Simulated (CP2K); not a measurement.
# PM6 run of SiNH3Cl (SMILES N[SiH]Cl)

What is the vertical electron affinity of SiNH3Cl at PM6? 

The calculation is run with CP2K 2026.2.

**1. Starting point**

The species is SiNH3Cl (6 atoms), meant as a doublet with charge 0. SMILES: `N[SiH]Cl`. The shape is that of a GFN2-xTB optimisation. This is one conformer, not always the lowest.

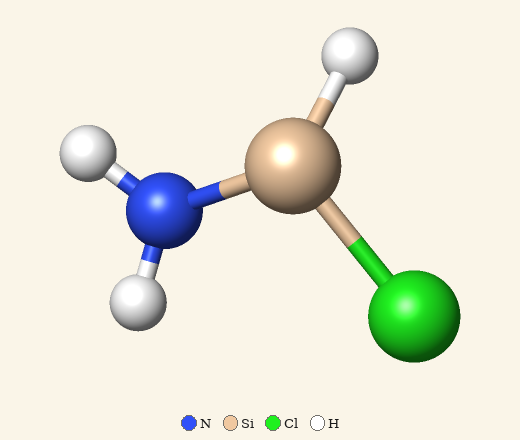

Viewed from a chosen angle; nitrogen blue, silicon light orange, chlorine green, hydrogen white.

**2. Energy and forces at PM6**

Input file molecule.xyz:

```xyz
6

N     -0.508640     0.312890    -0.656390
Si     0.085990    -0.456920     0.770410
Cl     1.986220    -1.032240     0.322040
H     -0.192850     0.003820    -1.561720
H     -1.464390     0.623750    -0.697990
H      0.093670     0.548710     1.823650
```

Input file job.inp:

```
&GLOBAL
    PROJECT_NAME job
    RUN_TYPE ENERGY_FORCE
    PRINT_LEVEL MEDIUM
&END

&FORCE_EVAL
    METHOD QS
    &DFT
        MULTIPLICITY 2
        SPIN_POLARIZED T
        &QS
            METHOD PM6
            EPS_DEFAULT 1.0E-10
            &SE
                &COULOMB
                    CUTOFF [angstrom] 50
                    RC_RANGE [angstrom] 0
                &END
                &EXCHANGE
                    CUTOFF [angstrom] 50
                    RC_RANGE [angstrom] 0
                &END
            &END
        &END
        &POISSON
            PERIODIC NONE
            POISSON_SOLVER ANALYTIC
        &END
        &SCF
            SCF_GUESS ATOMIC
            EPS_SCF 1.0E-07
            MAX_SCF 100
            ADDED_MOS 4
            &DIAGONALIZATION
                ALGORITHM STANDARD
            &END
            &MIXING
                METHOD DIRECT_P_MIXING
                ALPHA 0.4
            &END
        &END
        &PRINT
            &MOMENTS
                PERIODIC F
                REFERENCE COM
                MAX_MOMENT 1
            &END
            &MO ON
                ENERGIES T
                OCCUPATION_NUMBERS T
                NDIGITS 6
                &EACH
                    QS_SCF 0
                &END
                ADD_LAST NUMERIC
            &END
            &HIRSHFELD OFF
            &END
        &END
    &END
    &SUBSYS
        &CELL
            ABC 19.5 17.7 19.4
            PERIODIC NONE
        &END
        &TOPOLOGY
            COORD_FILE_NAME molecule.xyz
            COORD_FILE_FORMAT XYZ
            &CENTER_COORDINATES
            &END
        &END
    &END
    &PRINT
        &FORCES ON
        &END
    &END
&END
```

The run is started by

```console
$ OMP_NUM_THREADS=1 cp2k.psmp job.inp > job.out
```

The log of the run, cut to the lines that bear on the results:

```text
CP2K| version string:                                       CP2K version 2026.2
[...]
 GLOBAL| Method name                                                        CP2K
[...]
 GLOBAL| Run type                                                   ENERGY_FORCE
[...]
                             - Atoms:                                          6
[...]
                             - Spherical basis functions:                     25
[...]
 Number of electrons:                                                         10
[...]
     1 P_Mix/Diag. 0.40E+00    0.0     0.42975862       -16.6428953886 -1.66E+01
[...]
    26 DIIS/Diag.  0.12E-06    0.0     0.00000010       -20.1396431835 -5.90E-13
  *** SCF run converged in    26 steps ***
  Core-core repulsion energy [eV]:                            722.29239362324927
  Core Hamiltonian energy [eV]:                              -873.95339845366425
  Two-electron integral energy [eV]:                         -792.73311314015655
  Electronic energy [eV]:                                   -1270.31995502374252
  Total energy [eV]:                                         -548.02756140049337
  Atomic reference energy [eV]:                               547.66553469943904
  Heat of formation [kcal/mol]:                                -8.34853471753936
[...]
 SE_DIPOLE| Moment [Debye]          2.32769213      -0.36391374       0.74191493
 SE_DIPOLE| Derivative [a.u.]       0.00000000       0.00000000       0.00000000
 ENERGY| Total FORCE_EVAL ( QS ) energy [hartree]            -20.139643183507438
 FORCES| Atomic forces [hartree/bohr]
 FORCES|   Atom     x               y               z               |f|
 FORCES|      1 -7.73919260E-03 -1.59840351E-02  5.35034062E-03   1.85475235E-02
 FORCES|      2  9.59042653E-03  1.31598184E-02 -2.46177636E-03   1.64686807E-02
 FORCES|      3  6.39806904E-03 -7.22152166E-03  1.98478824E-03   9.85012929E-03
 FORCES|      4 -6.01460067E-04  4.46253839E-03 -6.73484650E-03   8.10149125E-03
 FORCES|      5 -3.49517896E-03  7.99058526E-03 -5.03989950E-03   1.00730490E-02
 FORCES|      6 -4.15266395E-03 -2.40738529E-03  6.90139349E-03   8.40650664E-03
 FORCES| Sum    -4.23272528E-16  1.31838984E-16 -2.49800181E-16
 FORCES| Total atomic force                                       5.08862733E-16
[...]
```

Wall time 0.3 s (1 thread of Arm Neoverse V1, shared host).

**3. The singlet anion**

molecule.xyz is that of step 2.

Input file calc.inp:

```
&GLOBAL
    PROJECT_NAME calc
    RUN_TYPE ENERGY_FORCE
    PRINT_LEVEL MEDIUM
&END GLOBAL

&FORCE_EVAL
    METHOD Quickstep
    &DFT
        CHARGE -1
        MULTIPLICITY 1
        # Quickstep
        &QS
            METHOD PM6
            EPS_DEFAULT 1.0E-10
            &SE
                &COULOMB
                    CUTOFF [angstrom] 50
                    RC_RANGE [angstrom] 0
                &END COULOMB
                &EXCHANGE
                    CUTOFF [angstrom] 50
                    RC_RANGE [angstrom] 0
                &END EXCHANGE
            &END SE
        &END QS
        &POISSON
            PERIODIC NONE
            POISSON_SOLVER ANALYTIC
        &END POISSON
        # SCF settings
        &SCF
            SCF_GUESS ATOMIC
            EPS_SCF 1.0E-07
            MAX_SCF 150
            ADDED_MOS 4
            &DIAGONALIZATION
                ALGORITHM STANDARD
            &END DIAGONALIZATION
            &MIXING
                METHOD DIRECT_P_MIXING
                ALPHA 0.4
            &END MIXING
        &END SCF
        # extra output
        &PRINT
            &MOMENTS
                PERIODIC F
                REFERENCE COM
                MAX_MOMENT 1
            &END MOMENTS
            &MO ON
                ENERGIES T
                OCCUPATION_NUMBERS T
                NDIGITS 6
                &EACH
                    QS_SCF 0
                &END EACH
                ADD_LAST NUMERIC
            &END MO
            &HIRSHFELD OFF
            &END HIRSHFELD
        &END PRINT
    &END DFT
    &SUBSYS
        # box in angstrom
        &CELL
            ABC [angstrom] 19.5 17.7 19.4
            PERIODIC NONE
        &END CELL
        &TOPOLOGY
            COORD_FILE_NAME molecule.xyz
            COORD_FILE_FORMAT XYZ
            &CENTER_COORDINATES
            &END CENTER_COORDINATES
        &END TOPOLOGY
    &END SUBSYS
    # extra output
    &PRINT
        &FORCES ON
        &END FORCES
    &END PRINT
&END FORCE_EVAL
```

The run is started by

```console
$ OMP_NUM_THREADS=1 cp2k.psmp calc.inp > calc.out
```

The log of the run, cut to the lines that bear on the results:

```text
CP2K| version string:                                       CP2K version 2026.2
[...]
 GLOBAL| Method name                                                        CP2K
[...]
 GLOBAL| Run type                                                   ENERGY_FORCE
[...]
                             - Atoms:                                          6
[...]
                             - Spherical basis functions:                     25
[...]
 Number of electrons:                                                         20
[...]
     1 P_Mix/Diag. 0.40E+00    0.0     0.78945330       -16.0401538927 -1.60E+01
[...]
    39 DIIS/Diag.  0.58E-07    0.0     0.00000010       -20.1818204731 -1.78E-14
  *** SCF run converged in    39 steps ***
  Core-core repulsion energy [eV]:                            722.29239362324927
  Core Hamiltonian energy [eV]:                              -900.24778450214478
  Two-electron integral energy [eV]:                         -742.43974587702178
  Electronic energy [eV]:                                   -1271.46765744065578
  Total energy [eV]:                                         -549.17526381740652
  Atomic reference energy [eV]:                               547.66553469943904
  Heat of formation [kcal/mol]:                               -34.81518329649953
[...]
 SE_DIPOLE| Moment [Debye]         -1.24829005      -1.77624978       2.72603335
 SE_DIPOLE| Derivative [a.u.]       0.00000000       0.00000000       0.00000000
 ENERGY| Total FORCE_EVAL ( QS ) energy [hartree]            -20.181820473091797
 FORCES| Atomic forces [hartree/bohr]
 FORCES|   Atom     x               y               z               |f|
 FORCES|      1 -1.32122228E-02  1.12582345E-02 -2.54442609E-02   3.08013163E-02
 FORCES|      2 -2.40703568E-02 -2.30210287E-02  2.70320080E-02   4.28961455E-02
 FORCES|      3  3.93120310E-02 -9.56047238E-03 -6.58035510E-03   4.09895046E-02
 FORCES|      4 -2.86120749E-03  2.24364339E-03 -2.37796776E-03   4.34455690E-03
 FORCES|      5 -4.09851829E-04  5.10881908E-03 -4.14729609E-03   6.59303237E-03
 FORCES|      6  1.24160790E-03  1.39708041E-02  1.15178718E-02   1.81490035E-02
 FORCES| Sum     7.63278329E-17  1.87350135E-16 -1.94289029E-16
 FORCES| Total atomic force                                       2.80489284E-16
[...]
```

It took 0.3 s on 1 thread of Arm Neoverse V1, shared host.

**4. Results**

Level: PM6.

| quantity | value |
| --- | --- |
| doublet SiNH3Cl: total energy | -20.13964 Eh |
| doublet SiNH3Cl: dipole moment | 2.47 D |
| doublet SiNH3Cl: HOMO energy (highest over α and β) | -7.11 eV |
| doublet SiNH3Cl: LUMO energy (lowest over α and β) | -1.01 eV |
| doublet SiNH3Cl: heat of formation at this unrelaxed shape | -8.3 kcal/mol |
| doublet SiNH3Cl: largest force on an atom | 0.954 eV/Å |
| singlet anion: total energy | -20.18182 Eh |
| singlet anion: HOMO energy | -1.28 eV |
| singlet anion: LUMO energy | 4.41 eV |
| singlet anion: HOMO–LUMO gap | 5.69 eV |
| singlet anion: heat of formation at this unrelaxed shape | -34.8 kcal/mol |
| singlet anion: largest force on an atom | 2.206 eV/Å |
| vertical electron affinity (to the singlet anion) | 1.148 eV |

**Reading.** At fixed nuclei the extra electron is bound by 1.15 eV (111 kJ/mol). The largest force (doublet SiNH3Cl) is 0.95 eV/Å: the shape isn't a stationary point for this species at this level. A minimal valence basis can't be trusted even for the sign of an electron affinity.
